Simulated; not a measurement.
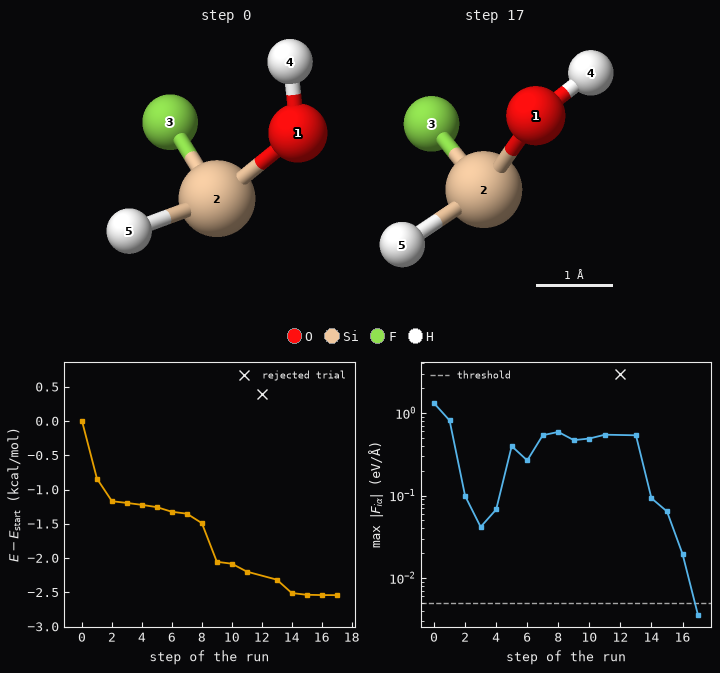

First and last geometry of a relaxation of SiH$_{2}$OF (multiplicity 2), with the history of the run. Style: ball-and-stick. Shown from a free direction.

The start comes from GFN2-xTB.

Level of theory: UKS PBE0-D4/def2-TZVP. (force threshold 0.005 eV/Å; at most 150 steps)

> What do the curves and the structures tell?

It converged. The energy falls by 2.54 kcal/mol in 16 accepted moves (17 points after the start). Largest force component: 1.3 eV/Å at the start, 0.0035 eV/Å at the end. The line search rejected the trial step at point 12 of the run, counted from 0. The atom that moves furthest after the best rigid fit is O1 (0.53 Å). Largest moves by element: O 0.53 Å, H 0.48 Å, Si 0.12 Å, F 0.11 Å. Among the contacts that change: Si2–H5 1.448 → 1.490 Å, O1–Si2 1.613 → 1.636 Å, Si2–F3 1.626 → 1.603 Å. Among the angles between lasting bonds that change: O1–Si2–H5 115.1° → 105.3°, O1–Si2–F3 105.8° → 110.5°, F3–Si2–H5 103.5° → 107.6°. Among other motions, groups turn about O1–Si2 by about 95°. The run took of the order of 60 core-seconds on a shared host.

```
step  E − E(0), kcal/mol  largest force component, eV/Å      note
   0                0.00                         1.3170          
   1               -0.84                         0.8137          
   2               -1.17                         0.0988          
   3               -1.20                         0.0417          
   4               -1.22                         0.0678          
   5               -1.26                         0.3976          
   6               -1.33                         0.2664          
   7               -1.35                         0.5389          
   8               -1.49                         0.5906          
   9               -2.06                         0.4696          
  10               -2.08                         0.4912          
  11               -2.20                         0.5467          
  12                0.40                         2.9910  rejected
  13               -2.32                         0.5378          
  14               -2.51                         0.0928          
  15               -2.54                         0.0642          
  16               -2.54                         0.0196          
  17               -2.54                         0.0035
```
